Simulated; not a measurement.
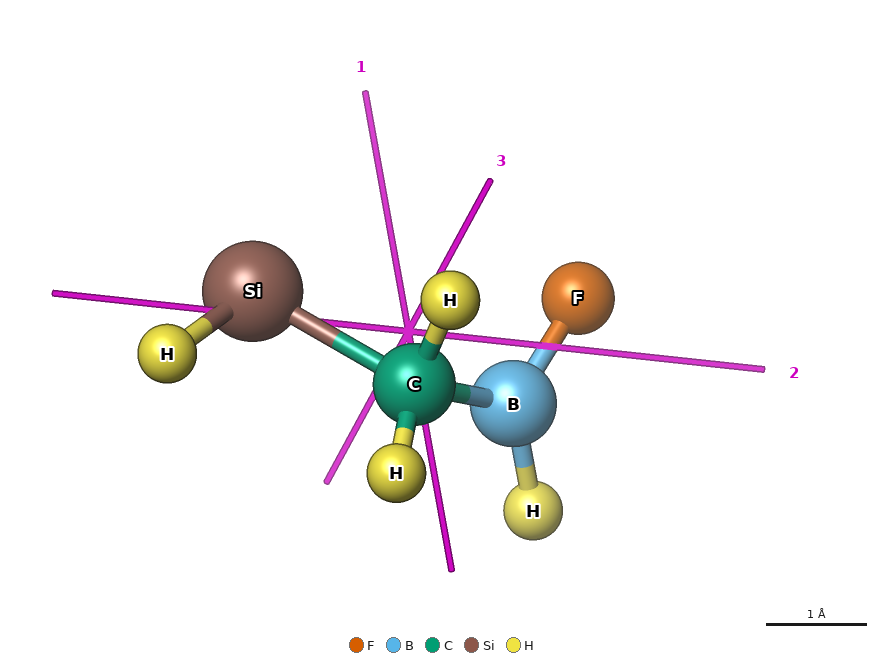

The three principal axes of inertia are drawn and numbered. Atoms fade into the background with distance from the viewer. Computed geometry: PBE-D4/def2-SVP optimisation. No frequency run is at hand to confirm it as a minimum. Masses are those of the most abundant isotopes; constants are for the rigid equilibrium geometry.

**Which line is the a axis (least moment of inertia), which b and which c?**

a is line 2, b is line 1, c is line 3; the moments are 34.5, 170, 192 u Å².

**Classify the rotor and give the rotational constants (GHz).**

An asymmetric top (C1): A = 14.7, B = 2.97, C = 2.64 GHz. Ray's parameter κ is −0.94, close to the prolate limit.

The run behind this (8 atoms in its input) took 23 s on 2 threads of Arm Neoverse V2. The host was shared with other jobs. The program was a development build.
